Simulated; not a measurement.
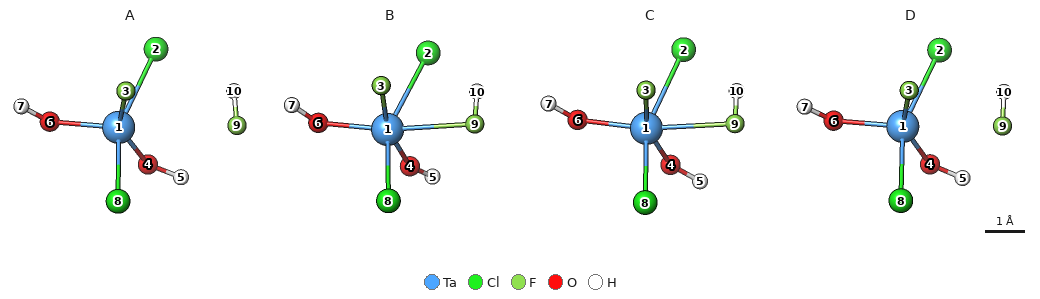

4 geometries from one relaxation of TaH₃O₂Cl₂F₂, in shuffled order. A ball-and-stick model, seen at a tilt.

The run was meant to prepare an end point of a later path (reaction) calculation, from a guessed geometry; whether the relaxed structure still is that end point isn't judged here.

The calculation used RKS PBE/def2-SVP. (no spin polarisation; force threshold 0.03 eV/Å; at most 50 steps)

Q: Put them in the order of the run, from the start to the converged end.

A: A, D, C, B. They are steps 0, 2, 6, 18, at +0.298 eV, +0.110 eV, +0.017 eV relative to the last. After 15 accepted moves (18 points after the start) the energy has fallen by 0.298 eV. Largest force component: 0.59 eV/Å at the start, 0.018 eV/Å at the end. The line search rejected the trial steps at points 7, 10, 16 of the run, counted from 0. The largest move after the best rigid fit is that of F9, 0.64 Å. By element the largest moves are F 0.64 Å, H 0.51 Å, Cl 0.33 Å, Ta 0.24 Å, O 0.23 Å. Some distances before and after: Ta1–F9 3.121 → 2.366 Å, Ta1–H10 3.159 → 2.539 Å, Cl2–H10 2.565 → 1.989 Å, F9–H10 0.936 → 0.981 Å. New bonds form, among them: Ta1–F9 (3.12 → 2.37 Å). Bond angles that change, for instance: Ta1–O4–H5 140.3° → 157.8°, F3–Ta1–O4 150.1° → 166.2°, F3–Ta1–O6 107.0° → 94.3°. The run took 42 s on 4 threads of Arm Neoverse V1, with other jobs on the host, peak memory 0.22 GiB.

Limits of the set-up: the start holds two separate molecules, 2.6 Å apart at their closest, whose relative position is a soft coordinate and is computed without a dispersion correction.
